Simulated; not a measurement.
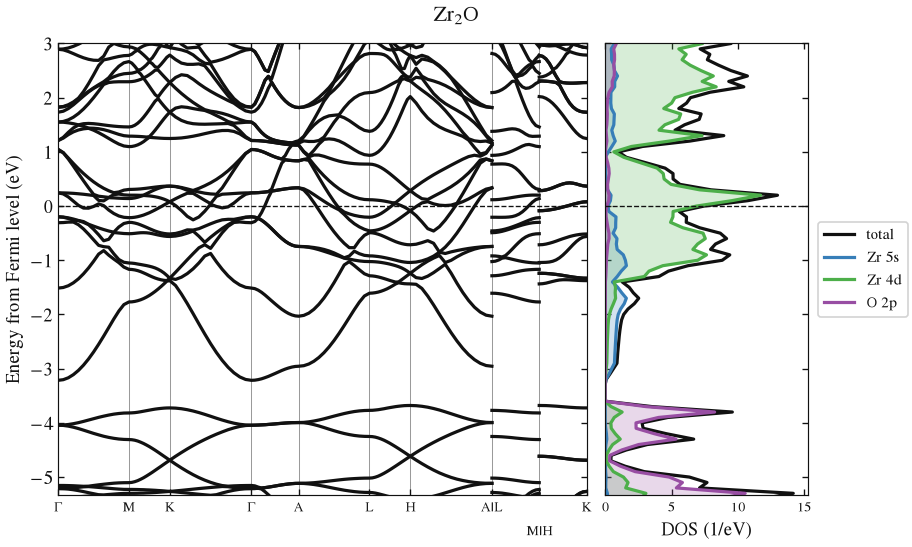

Band structure and density of states. Energies are counted from the Fermi level. The partial curves are projected on Löwdin-orthogonalised atomic shells.

Which Bravais lattice do the labels of the path belong to?

Answer. A hexagonal (primitive) lattice: the path Γ–M–K–Γ–A–L–H–A|L–M|H–K runs through the special points of its Brillouin zone.

Input of the run:

```
crystal:
  lattice:
    - [5.286946156, 0.0, 0.0]
    - [-2.643473078, 4.5786296795, 0.0]
    - [0.0, 0.0, 6.8431668873]
  atoms:
    - { symbol: Zr, position: [0.3333333333, 0.6666666667, 0.7181887748] }
    - { symbol: Zr, position: [0.3333333333, 0.6666666667, 0.2818112252] }
    - { symbol: Zr, position: [0.6666666667, 0.3333333333, 0.2818112252] }
    - { symbol: Zr, position: [0.6666666667, 0.3333333333, 0.7181887748] }
    - { symbol: O, position: [0.3333333333, 0.6666666667, 0.0] }
    - { symbol: O, position: [0.6666666667, 0.3333333333, 0.0] }
basis:
  ecutwfc: 420
kpoints:
  mp_grid: { grid: [12, 12, 6] }
  band_path:
    path:
      - [[0.0, 0.0, 0.0], [0.5, 0.0, 0.0], [0.33333333, 0.33333333, 0.0], [0.0, 0.0, 0.0], [0.0, 0.0, 0.5], [0.5, 0.0, 0.5], [0.33333333, 0.33333333, 0.5], [0.0, 0.0, 0.5]]
      - [[0.5, 0.0, 0.5], [0.5, 0.0, 0.0]]
      - [[0.33333333, 0.33333333, 0.5], [0.33333333, 0.33333333, 0.0]]
    npoints: 14
hamiltonian:
  xc: pbe
scf:
  occupations: { method: gaussian, width: 0.1 }
  n_extra_bands: 15
output:
  forces: true
  stress: true
  eigenvalues: true
  populations: true
  dos: { projected: true, de: 0.02, nscf_kmesh: { grid: [15, 15, 8] } }
  bader: true
  write_density: true
  write_potential: true
  elf: true
  volumetric_format: npy
```

Command:
```bash
dft run input.yaml --threads 1 --pin off --max-ram 2560MiB --backend cpu --events-out ev --progress --plain --runs-dir out
```

Metal, semiconductor or insulator?

Answer. A metal: 3 bands cross the Fermi level along this path.

Which levels at A lie nearest to the Fermi level?

Answer. At A the nearest levels lie 0.74 eV below and 0.34 eV above the Fermi level.

The structure is an invented one, so it need not be a known or stable phase. The run has no spin polarisation, and a density of states this high at the Fermi level may favour a magnetic state.

Time and hardware: the PBE single point behind this (6 atoms in its input) needed 73 s (wall time) on one thread of Intel Xeon 6975P-C (Granite Rapids), with a peak memory of 0.88 GiB. The host was shared with other jobs. The program was a development build.
